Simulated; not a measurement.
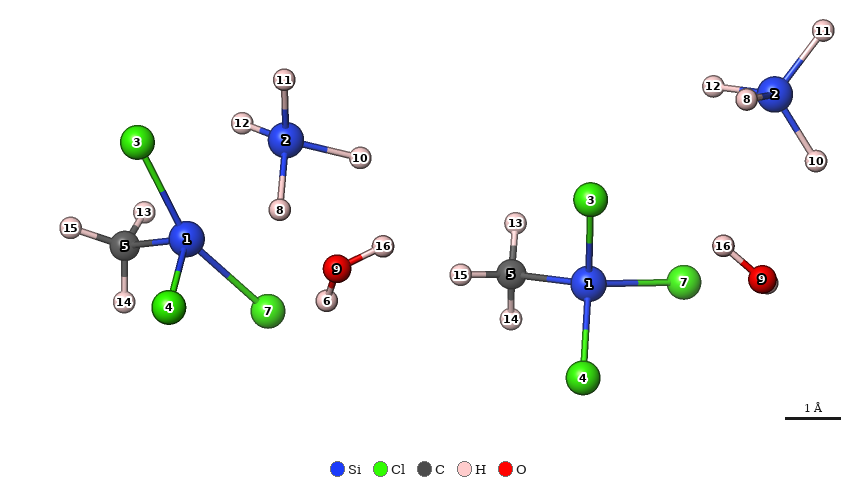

Two geometries of CH₉Cl₃OSi₂ (started from a transition state, displaced along its imaginary mode), drawn at one scale. One is the start of a relaxation, the other its converged end. The picture is a ball-and-stick view, seen at a tilt.

Computed with RKS PBE0-D4/def2-TZVP. Settings: force threshold 0.005 eV/Å; at most 200 steps.

**Which one is relaxed?**

The right one is the relaxed one. H11 moves most after the best rigid fit: 2.46 Å. By element the largest moves are H 2.46 Å, Cl 1.60 Å, Si 1.41 Å, C 0.93 Å, O 0.52 Å. Near-neighbour distances that change, for instance: Si1–H8 1.938 → 4.768 Å, Si1–Si2 2.597 → 4.912 Å, Si2–Cl3 2.944 → 4.067 Å, Si2–Cl7 3.291 → 4.059 Å. Among the angles between lasting bonds that change: Cl3–Si1–Cl7 160.1° → 107.6°, C5–Si1–Cl7 89.7° → 110.3°, H8–Si2–H12 127.2° → 109.4°. Over 79 accepted moves (91 points after the start) the energy falls by 2.282 eV. The largest force component goes from 4 to 0.0032 eV/Å. The line search rejected the trial steps at points 13, 15, 22, 33, 40, 43, 55, 61 and more of the run, counted from 0. The forces were under the threshold at step 65 (counted from 0), but the run went on from there. The run took about 150 s of wall time on a shared GPU.

Hardware used: one NVIDIA H100 GPU, with 4 threads of AMD EPYC 7R13. The host and GPU were shared with other jobs. The program was a development build.
